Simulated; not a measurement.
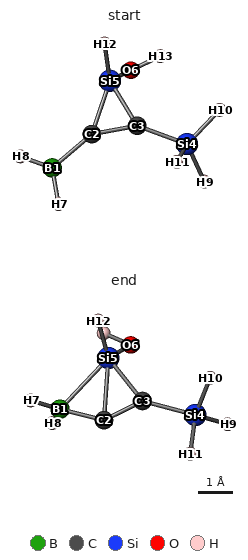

The structure of C2H7BOSi2 before (top) and after (bottom) a relaxation, at one scale.

A ball-and-stick model, seen at a tilt.

The run prepares the start of a later molecular dynamics calculation, from a guessed geometry.

Computed with RKS PBE0/STO-3G. (no spin polarisation; force threshold 0.02 eV/Å; at most 40 steps)

Q: Describe what moved and what it gained.

A: The relaxation stopped without meeting its thresholds, so the last structure isn't shown to be converged. It used up its limit of 40 steps. The largest move after the best rigid fit is that of H7, 2.26 Å. By element the largest moves are H 2.26 Å, C 0.84 Å, B 0.76 Å, Si 0.38 Å, O 0.29 Å. Among the contacts that change: B1–Si5 3.168 → 2.134 Å, C2–Si5 1.722 → 2.006 Å, C3–Si5 1.733 → 1.896 Å, C2–C3 1.463 → 1.323 Å. Bond angles that change, for instance: B1–C2–Si5 146.8° → 73.2°, C2–C3–Si4 150.1° → 137.9°, C2–Si5–C3 50.1° → 39.5°. Among other motions, torsion angles change about Si5–O6 by about 125°, C3–Si4 by about 40°. Over 36 accepted moves (39 points after the start) the energy falls by 1.934 eV. The largest force component goes from 4.5 to 1 eV/Å. The line search rejected the trial steps at points 14, 21, 29 of the run, counted from 0.

Limits of the set-up: STO-3G is a minimal basis, so the numbers are rough.

Timing: the PBE0/STO-3G relaxation behind this (13 atoms in its input) lasted 2 min of wall time on one thread of Arm Neoverse V2, with a peak memory of 0.15 GiB. The command was `dft run input.yaml --threads 1 --pin off --max-ram 2048MiB --backend cpu --events-out ev --progress --plain --runs-dir out`. The host was shared, and the program was a development build.
